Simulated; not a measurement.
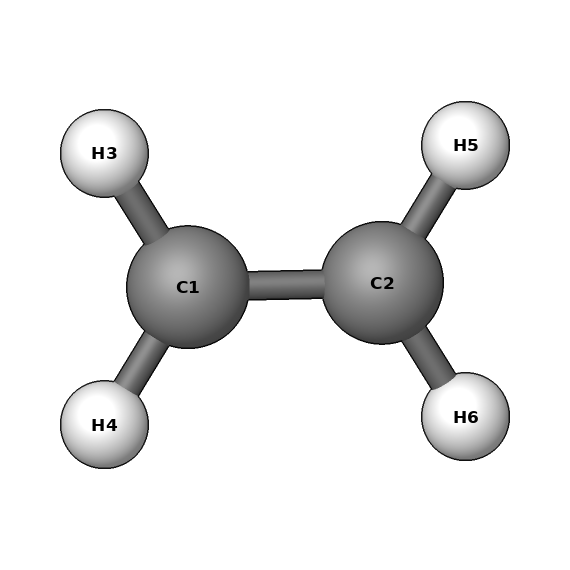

The questions are on Mulliken charges. Computed geometry: PBE0-D4/def2-TZVP optimisation. Method: RKS PBE0-D4/def2-TZVP.

Give the Mulliken charges atom by atom.

```tsv
atom	value (e)
C1	−0.25
C2	−0.25
H3	0.13
H4	0.13
H5	0.13
H6	0.13
```

Mulliken values depend strongly on the basis set and can even reverse the polarity of a bond.

Run time: the PBE0-D4/def2-TZVP relaxation behind this (6 atoms in its input) took 1.4 s of wall time on 4 threads (processor not recorded). The program was a development build.
